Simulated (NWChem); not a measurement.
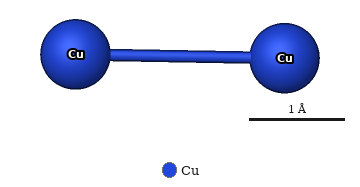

The input geometry (ball-and-stick view, seen on its broad side). Sticks mark near contacts. Bond lengths as drawn: Cu–Cu 2.22 Å.

## Property calculation of Cu2

Cu2, SMILES [Cu][Cu], computed with PBE0/aug-cc-pVDZ, RKS (NWChem 7.3.0).

The run did not end well.

Input:
```
start run
title "Cu2"
memory total 2200 mb

geometry units angstrom noautosym nocenter noautoz
  Cu    0.000000    0.000000    0.000000
  Cu    0.000000    0.000000    2.219700
end

basis spherical bse
  * library aug-cc-pVDZ
end

dft
  xc pbe0
  grid fine
  convergence energy 1e-08
  iterations 100
  mulliken
  noprint "final vectors analysis"
end

property
  dipole
  quadrupole
  mulliken
end

task dft property
```

Command:
```bash
nwchem run.nw > run.out
```

Output:
```
Northwest Computational Chemistry Package (NWChem) 7.3.0
             --------------------------------------------------------

           Job information
           ---------------

    nwchem branch   = 7.3.0
    use scalapack   = T
    input           = run.nw
    prefix          = run.
    data base       = ./run.db
    status          = startup
    nproc           =        1

           Memory information
           ------------------

    heap     =     72089596 doubles =      550.0 Mbytes
    stack    =     72089601 doubles =      550.0 Mbytes
    global   =    144179200 doubles =     1100.0 Mbytes (distinct from heap & stack)
    total    =    288358397 doubles =     2200.0 Mbytes
    verify   = yes
    hardfail = no

           Directory information
           ---------------------

  0 permanent = .
  0 scratch   = .

                                NWChem Input Module
                                -------------------

                                        Cu2
                                        ---

 Scaling coordinates for geometry "geometry" by  1.889725989
 (inverse scale =  0.529177249)

                             Geometry "geometry" -> ""
                             -------------------------

 Output coordinates in angstroms (scale by  1.889725989 to convert to a.u.)

  No.       Tag          Charge          X              Y              Z
 ---- ---------------- ---------- -------------- -------------- --------------
    1 Cu                  29.0000     0.00000000     0.00000000     0.00000000
    2 Cu                  29.0000     0.00000000     0.00000000     2.21970000

      Atomic Mass
      -----------

      Cu                62.929800

 Effective nuclear repulsion energy (a.u.)     200.4946913586

            Nuclear Dipole moment (a.u.)
            ----------------------------
        X                 Y               Z
 ---------------- ---------------- ----------------
     0.0000000000     0.0000000000   121.6441185287

            XYZ format geometry
            -------------------
     2
 geometry
 Cu                    0.00000000     0.00000000     0.00000000
 Cu                    0.00000000     0.00000000     2.21970000

 ==============================================================================
                                internuclear distances
 ------------------------------------------------------------------------------
       center one      |      center two      | atomic units |  angstroms
 ------------------------------------------------------------------------------
    2 Cu               |   1 Cu               |     4.19462  |     2.21970
 ------------------------------------------------------------------------------
                         number of included internuclear distances:          1
 ==============================================================================

 Summary of "ao basis" -> "" (spherical)
 ------------------------------------------------------------------------------
       Tag                 Description            Shells   Functions and Types
 ---------------- ------------------------------  ------  ---------------------
 *                        aug-cc-pVDZ                 on all atoms

                              NWChem Property Module
                              ----------------------

                                        Cu2

  itol2e modified to match energy
  convergence criterion.

                                 NWChem DFT Module
                                 -----------------

                                        Cu2

                      Basis "ao basis" -> "ao basis" (spherical)
                      -----
  [basis functions not shown]

 Summary of "ao basis" -> "ao basis" (spherical)
 ------------------------------------------------------------------------------
       Tag                 Description            Shells   Functions and Types
 ---------------- ------------------------------  ------  ---------------------
 Cu                       aug-cc-pVDZ               19       59   7s6p4d2f

 Summary of "ao basis" -> "ao basis" (spherical)
 ------------------------------------------------------------------------------
       Tag                 Description            Shells   Functions and Types
 ---------------- ------------------------------  ------  ---------------------
 Cu                       aug-cc-pVDZ               19       59   7s6p4d2f

  Caching 1-el integrals

            General Information
            -------------------
          SCF calculation type: DFT
          Wavefunction type:  closed shell.
          No. of atoms     :     2
          No. of electrons :    58
           Alpha electrons :    29
            Beta electrons :    29
          Charge           :     0
          Spin multiplicity:     1
          Use of symmetry is: off; symmetry adaption is: off
          Maximum number of iterations: 100
          AO basis - number of functions:   118
                     number of shells:    38
          Convergence on energy requested:  1.00D-08
          Convergence on density requested:  1.00D-05
          Convergence on gradient requested:  5.00D-04

              XC Information
              --------------
                         PBE0 Method XC Functional
                     Hartree-Fock (Exact) Exchange  0.250
          PerdewBurkeErnzerhof Exchange Functional  0.750
            Perdew 1991 LDA Correlation Functional  1.000 local
           PerdewBurkeErnz. Correlation Functional  1.000 non-local

             Grid Information
             ----------------
          Grid used for XC integration:  fine
          Radial quadrature: Mura-Knowles
          Angular quadrature: Lebedev.
          Tag              B.-S. Rad. Rad. Pts. Rad. Cut. Ang. Pts.
          ---              ---------- --------- --------- ---------
          Cu                  1.35      140          17.0       974
          Grid pruning is: on
          Number of quadrature shells:   280
          Spatial weights used:  Erf1

          Convergence Information
          -----------------------
          Convergence aids based upon iterative change in
          total energy or number of iterations.
          Levelshifting, if invoked, occurs when the
          HOMO/LUMO gap drops below (HL_TOL):  1.00D-02
          DIIS, if invoked, will attempt to extrapolate
          using up to (NFOCK): 10 stored Fock matrices.

                    Damping( 0%)  Levelshifting(0.5)       DIIS
                  --------------- ------------------- ---------------
          dE  on:    start            ASAP                start
          dE off:    2 iters        100 iters           100 iters

      Screening Tolerance Information
      -------------------------------
          Density screening/tol_rho:  1.00D-11
          AO Gaussian exp screening on grid/accAOfunc:  18
          CD Gaussian exp screening on grid/accCDfunc:  20
          XC Gaussian exp screening on grid/accXCfunc:  20
          Schwarz screening/accCoul:  1.00D-09

      Superposition of Atomic Density Guess
      -------------------------------------

 Sum of atomic energies:       -3277.91809968

      Non-variational initial energy
      ------------------------------

 Total energy =   -3277.399625
 1-e energy   =   -4966.906723
 2-e energy   =    1489.012407
 HOMO         =      -0.467778
 LUMO         =      -0.140037

   Time after variat. SCF:     53.1

     ---------------------------------------------
      Total Density - Mulliken Population Analysis
     ---------------------------------------------

    Atom       Charge   Shell Charges
 -----------   ------   -------------------------------------------------------
    1 Cu  29    29.00   2.00  2.00  2.01  0.03  0.85  0.09  0.01  6.00  6.00  0.00  0.04 -0.02  0.00  9.68  0.01  0.30 -0.01  0.00  0.00
    2 Cu  29    29.00   2.00  2.00  2.01  0.03  0.85  0.09  0.01  6.00  6.00  0.00  0.04 -0.02  0.00  9.68  0.01  0.30 -0.01  0.00  0.00
   Time prior to 1st pass:     53.1

 Grid_pts file          = ./run.gridpts.0
 Record size in doubles =  12289        No. of grid_pts per rec  =   3070
 Max. records in memory =     99        Max. recs in file   = *********

           Memory utilization after 1st SCF pass:
           Heap Space remaining (MW):       37.31            37307044
          Stack Space remaining (MW):       72.09            72088884

   convergence    iter        energy       DeltaE   RMS-Dens  Diis-err    time
 ---------------- ----- ----------------- --------- --------- ---------  ------
 d= 0,ls=0.0,diis     1  -3280.3244778451 -3.48D+03  1.90D+01  4.84D+00   131.4
 d= 0,ls=0.0,diis     2  -3228.0110439210  5.23D+01  1.90D+01  4.62D+02   212.4
 d= 0,ls=0.0,diis     3  -3280.5884209367 -5.26D+01  5.38D-03  1.10D+00   291.7
```

Outcome:

| quantity | value |
| --- | --- |
| outcome | stopped at the time limit |
| basis functions | 118 |
| hardware | 1 thread of AMD EPYC (Zen 5), 64 GiB of memory available, shared host |
| wall time | 6.1 min |
| peak memory | 0.16 GiB |

Diagnosis:

The run was cut off by its time limit, so the output is incomplete.
